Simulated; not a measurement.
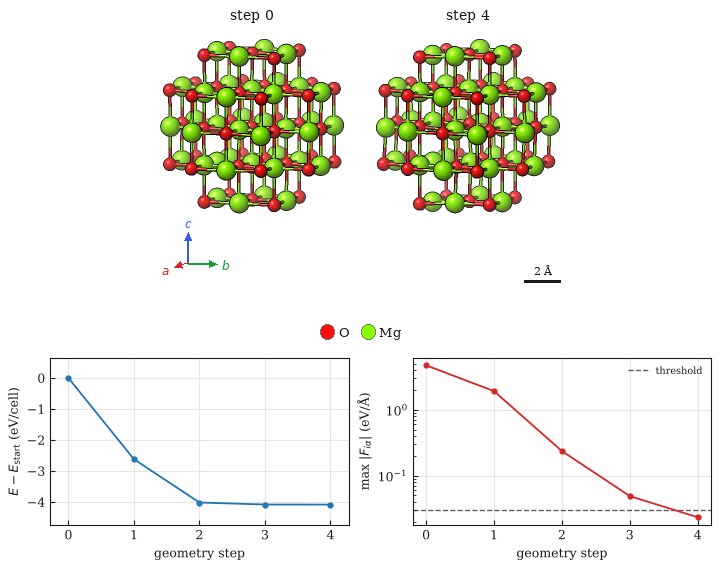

First and last geometry of a relaxation of a defect cell of composition O31Mg33 (cell charge −2), with the history of the run. The picture is a ball-and-stick view of the atoms within 5.8 Å of the atom that moves most (axes of the cell of the calculation (origin shifted)), seen slightly off an axis.

These are results of an electronic-structure code, DFT, PBEsol, PAW, plane waves, not measurements. Set-up: plane-wave cutoff 420 eV; k-point mesh 1 × 1 × 1; mesh shifted by (0.25, 0.25, 0.25); collinear spin; atoms relaxed in a fixed cell; force threshold 0.03 eV/Å; at most 80 steps.

Q: Did the run converge, and what did it change?

A: It converged. The largest move is that of an O atom, 0.23 Å roughly along [0 1 1]. Largest moves by element: O 0.23 Å, Mg 0.23 Å. The cell stays as it was. Near-neighbour distances that change, for instance: Mg–O 2.148 → 1.911 Å, Mg–Mg 2.071 → 2.303 Å, Mg–O 2.122 → 1.910 Å, Mg–Mg 2.118 → 2.307 Å. Among the angles between lasting bonds that change: O–Mg–O 88.4° → 97.4°, O–Mg–O 88.8° → 97.4°, Mg–O–Mg 177.6° → 169.3°. The energy falls by 4.086 eV per cell of the calculation in 4 geometry steps. The largest force component goes from 4.7 to 0.023 eV/Å. Cost: 4.6 s on 1 × NVIDIA GB200 with 8 threads of Arm Neoverse-V2, peak memory 1.8 GiB.

```csv
step,"E − E(0), meV/atom","largest force component, eV/Å"
0,0.00,4.7143
1,-40.98,1.9152
2,-62.81,0.2355
3,-63.81,0.0488
4,-63.84,0.0233
```

Limits of the set-up: the periodic images lie only 8.4 Å apart, so the values are limited by the cell's size; the cell is charged, on a uniform background, and energies carry no finite-size correction.
